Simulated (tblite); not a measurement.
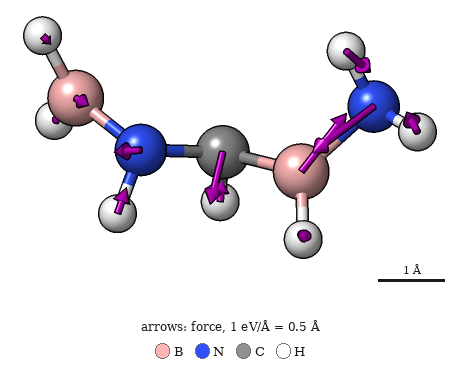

Starting geometry of CH₇B₂N₂ (multiplicity 2) with the computed forces as purple arrows. Style: ball-and-stick. Shown at a tilt.

Computed with GFN2-xTB geometry optimisation, gas phase (tblite). 

> Is this structure relaxed? If not, where do the atoms go?

It isn't relaxed: the largest force vector, on an N atom, is 2.98 eV/Å. The final displacements have little in common with the starting forces (cosine between the two patterns 0.23). An H atom moves most after the best rigid fit: 1.96 Å. By element the largest moves are H 1.96 Å, C 0.55 Å, N 0.48 Å, B 0.47 Å. Among the contacts that change: B–N 1.511 → 1.400 Å, C–N 1.459 → 1.362 Å, B–C 1.573 → 1.517 Å, H–N 1.042 → 1.005 Å. Among the angles between lasting bonds that change: B–N–C 108.7° → 128.9°, B–N–H 106.9° → 123.0°, B–N–H 108.0° → 123.9°. Over 101 geometry steps the energy falls by 326.2 kJ/mol.

Time and hardware: the GFN2-xTB geometry optimisation behind this (12 atoms in its input) took 0.95 s of wall time on one thread of Intel Xeon at 2.5 GHz, with a peak memory of 0.18 GiB. The host was shared, so the time is rough.
